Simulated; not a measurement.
# The potential across Mg/Rh(100)

A slab of Mg/Rh(100) between vacuum on both sides (PBE, 6 × 6 k-points in the plane). The curve is the electrostatic potential energy of an electron, averaged over planes parallel to the surface; zero is the Fermi level.

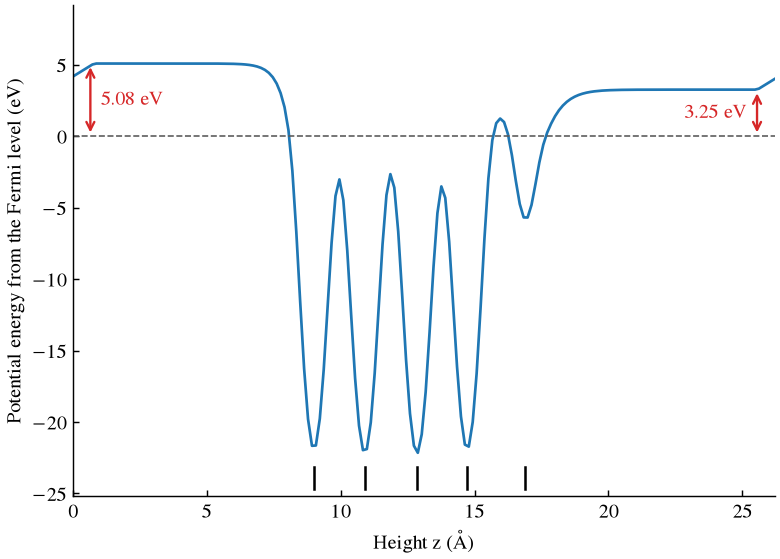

Away from the slab the potential is flat, and its height above the Fermi level is the work function: 3.25 eV on the upper face and 5.08 eV on the lower one. The difference of 1.83 eV is the step that the slab's dipole makes between its two sides. The kink at the cell's edge is the counter-step of the dipole correction. The ticks at the foot mark the five atomic layers, the adsorbate among them, 7.9 Å from the first to the last. There is one Mg atom to 14.4 Å² of surface. Mg sits on the upper face alone, at bridge sites; whether it would rather sit elsewhere isn't told here. The lower face is bare. Near the atoms the curve depends on how their cores are smoothed; only its flat parts count here. With so few layers the work function can still change by about a tenth of an eV as the slab grows.

Unless a measurement is named, the values are calculated.

Cost of the run (relaxation of atoms and DOS, PBE, MgRh8, 18 atoms, k-mesh 6×6×1, cutoff 420 eV): 5.4 min of wall time on 4 threads of Arm Neoverse V2, shared host.
